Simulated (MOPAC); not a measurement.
# PM6-ORG (COSMO chloroform) run of C2H5NS (SMILES C/N=C/S)

Aim: the energy change on altering one bond length of C2H5NS at PM6-ORG (COSMO chloroform), from 2 runs. 

The results are computed with MOPAC 23.2.5.

4 further runs of the same task are left out: 1 that didn't finish, 3 set aside as unsound or not needed.

**1. The structure to begin with**

C2H5NS has 9 atoms, charge 0, and is taken as a singlet. As SMILES, `C/N=C/S`. Geometry: relaxed at GFN2-xTB. This is one conformer, not always the lowest.

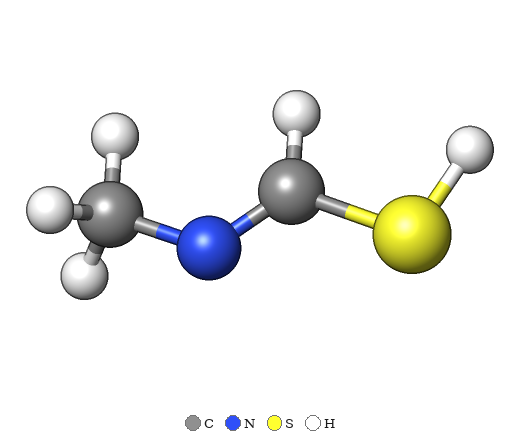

Viewed from a chosen angle; carbon grey, nitrogen blue, sulfur yellow, hydrogen white.

**2. Energy and forces at PM6-ORG (COSMO chloroform)**

mol.xyz reads:

```xyz
9
C2H5NS charge 0
C     -0.070700     1.481870     0.197740
N      0.380320     0.187840     0.594780
C      0.070880    -0.829470    -0.065380
S      0.636750    -2.407300     0.442710
H     -0.685430     1.473330    -0.713550
H     -0.644680     1.906480     1.022010
H      0.805430     2.111840     0.041690
H     -0.546160    -0.838090    -0.972340
H      0.053590    -3.086510    -0.547660
```

input.mop reads:

```
EPS=4.71 BONDS GRADIENTS 1SCF PRECISE PM6-ORG AUX(PRECISION=6) T=10M THREADS=1
C2H5NS charge 0

C    0.000000  1    0.000000  1    0.000000  1     0   0   0
N    1.426735  1    0.000000  1    0.000000  1     1   0   0
C    1.251593  1  120.815154  1    0.000000  1     2   1   0
S    1.751546  1  119.954984  1  180.013551  1     3   2   1
H    1.099279  1  113.604918  1  359.699821  1     1   2   3
H    1.090490  1  108.011050  1  121.492231  1     1   2   3
H    1.090329  1  108.050189  1  237.886922  1     1   2   3
H    1.096991  1  125.558863  1    0.060802  1     3   2   1
H    1.335004  1   95.853845  1  179.951489  1     4   3   2
```

On the command line:

```
$ obabel mol.xyz -omopin -xk "EPS=4.71 BONDS GRADIENTS 1SCF PRECISE PM6-ORG AUX(PRECISION=6) T=10M THREADS=1" -O input.mop
$ mopac input.mop
```

input.out (excerpt; [...] marks lines left out):

```text
MOPAC v23.2.5
PM6-ORG CALCULATION RESULTS
[...]
           Empirical Formula: C2 H5 N S  =     9 atoms
      MOLECULAR POINT GROUP   :   Cs
[...]
     SCF FIELD WAS ACHIEVED
[...]
          FINAL HEAT OF FORMATION =         13.62431 KCAL/MOL =      57.00412 KJ/MOL
          VAN DER WAALS AREA      =        112.95 SQUARE ANGSTROMS
          DIELECTRIC ENERGY       =         -0.30845 EV
          COSMO AREA              =        112.95 SQUARE ANGSTROMS
          COSMO VOLUME            =         96.59 CUBIC ANGSTROMS
          GRADIENT NORM           =         74.14499          =       24.71500 PER ATOM
          IONIZATION POTENTIAL    =          9.092935 EV
          HOMO LUMO ENERGIES (EV) =         -9.093 -0.392
          NO. OF FILLED LEVELS    =         12
          MOLECULAR WEIGHT        =         75.1282         POINT GROUP:  Cs
[...]
                             CARTESIAN COORDINATES
   1    C        0.000000000     0.000000000     0.000000000
   2    N        1.426735000     0.000000000     0.000000000
   3    C        2.067888585     1.074898655     0.000000000
   4    S        3.819237167     1.048604057    -0.000358920
   5    H       -0.440181748     1.007286701     0.005277336
   6    H       -0.337179953    -0.541738599    -0.884306174
   7    H       -0.337838404    -0.551084850     0.878059240
   8    H        1.628253910     2.079940798     0.000947034
   9    H        3.975317163     2.374452361    -0.001354410
           Empirical Formula: C2 H5 N S  =     9 atoms
      MOLECULAR POINT GROUP   :   Cs
[...]
              NET ATOMIC CHARGES AND DIPOLE CONTRIBUTIONS
  ATOM NO.   TYPE          CHARGE      No. of ELECS.   s-Pop       p-Pop       d-Pop
    1          C          -0.020441        4.0204     0.98483     3.03561
    2          N          -0.354866        5.3549     1.78741     3.56745
    3          C           0.097906        3.9021     1.05101     2.85108
    4          S          -0.182085        6.1821     1.91057     4.15928     0.11223
    5          H           0.053385        0.9466     0.94661
    6          H           0.076534        0.9235     0.92347
    7          H           0.076442        0.9236     0.92356
    8          H           0.083219        0.9168     0.91678
    9          H           0.169907        0.8301     0.83009
 DIPOLE           X         Y         Z       TOTAL
 POINT-CHG.    -1.265     2.214    -0.002     2.550
 HYBRID        -0.488     0.769     0.001     0.911
 SUM           -1.753     2.984    -0.000     3.461
[...]
 * JOB ENDED NORMALLY *
[...]
```

It took 0.04 s on 1 thread of Arm Neoverse V1, shared host.

**3. The distorted shape**

mol.xyz reads:

```xyz
9
PM6-ORG gradient
C     -0.128799     1.414202     0.099072
N      0.322221     0.120172     0.496112
C      0.012781    -0.897138    -0.164048
S      0.578651    -2.474968     0.344042
H     -0.743529     1.405662    -0.812218
H     -0.702779     1.838812     0.923342
H      0.747331     2.044172    -0.056978
H     -0.604259    -0.905758    -1.071008
H      0.053590    -3.086510    -0.547660
```

Edit input.mop of step 2 so:

```diff
@@ -1,3 +1,3 @@
-EPS=4.71 BONDS GRADIENTS 1SCF PRECISE PM6-ORG AUX(PRECISION=6) T=10M THREADS=1
-C2H5NS charge 0
+PM6-ORG BONDS PRECISE GRADIENTS 1SCF EPS=4.71 AUX(PRECISION=6) THREADS=1
+PM6-ORG gradient
 
@@ -11,2 +11,2 @@
 H    1.096991  1  125.558863  1    0.060802  1     3   2   1
-H    1.335004  1   95.853845  1  179.951489  1     4   3   2
+H    1.202000  1   95.853848  1  179.951501  1     4   3   2
```

On the command line:

```
$ obabel mol.xyz -omopin -xk "PM6-ORG BONDS PRECISE GRADIENTS 1SCF EPS=4.71 AUX(PRECISION=6) THREADS=1" -O input.mop
$ mopac input.mop
```

input.out (excerpt; [...] marks lines left out):

```text
MOPAC v23.2.5
PM6-ORG CALCULATION RESULTS
[...]
           Empirical Formula: C2 H5 N S  =     9 atoms
      MOLECULAR POINT GROUP   :   Cs
[...]
     SCF FIELD WAS ACHIEVED
[...]
          FINAL HEAT OF FORMATION =         21.69516 KCAL/MOL =      90.77254 KJ/MOL
          VAN DER WAALS AREA      =        112.52 SQUARE ANGSTROMS
          DIELECTRIC ENERGY       =         -0.28589 EV
          COSMO AREA              =        112.52 SQUARE ANGSTROMS
          COSMO VOLUME            =         96.47 CUBIC ANGSTROMS
          GRADIENT NORM           =        145.47707          =       48.49236 PER ATOM
          IONIZATION POTENTIAL    =          9.056255 EV
          HOMO LUMO ENERGIES (EV) =         -9.056 -0.360
          NO. OF FILLED LEVELS    =         12
          MOLECULAR WEIGHT        =         75.1282         POINT GROUP:  Cs
[...]
              NET ATOMIC CHARGES AND DIPOLE CONTRIBUTIONS
  ATOM NO.   TYPE          CHARGE      No. of ELECS.   s-Pop       p-Pop       d-Pop
    1          C          -0.020675        4.0207     0.98488     3.03580
    2          N          -0.353905        5.3539     1.78746     3.56645
    3          C           0.089336        3.9107     1.05216     2.85851
    4          S          -0.133503        6.1335     1.89794     4.11198     0.12358
    5          H           0.053512        0.9465     0.94649
    6          H           0.076301        0.9237     0.92370
    7          H           0.076211        0.9238     0.92379
    8          H           0.084383        0.9156     0.91562
    9          H           0.128341        0.8717     0.87166
 DIPOLE           X         Y         Z       TOTAL
 POINT-CHG.    -1.246     1.873    -0.001     2.250
 HYBRID        -0.518     0.875     0.002     1.016
 SUM           -1.764     2.747     0.000     3.265
[...]
 * JOB ENDED NORMALLY *
[...]
```

Wall time 0.04 s (1 thread of Arm Neoverse V1, shared host).

**4. Outcome**

Level: PM6-ORG (COSMO chloroform).

| quantity | value |
| --- | --- |
| first shape: dipole moment | 3.46 D |
| first shape: HOMO energy | -9.09 eV |
| first shape: LUMO energy | -0.39 eV |
| first shape: HOMO–LUMO gap | 8.70 eV |
| first shape: heat of formation | 13.6 kcal/mol |
| distorted shape: dipole moment | 3.27 D |
| distorted shape: HOMO energy | -9.06 eV |
| distorted shape: LUMO energy | -0.36 eV |
| distorted shape: HOMO–LUMO gap | 8.70 eV |
| distorted shape: heat of formation | 21.7 kcal/mol |
| energy change with the S4–H9 bond shortened from 1.335 to 1.202 Å | 0.350 eV |

What this shows: With the S4–H9 bond shortened from 1.335 to 1.202 Å the energy rises by 0.35 eV (8.1 kcal/mol). The first shape isn't relaxed at this level, so the change isn't measured from a minimum.
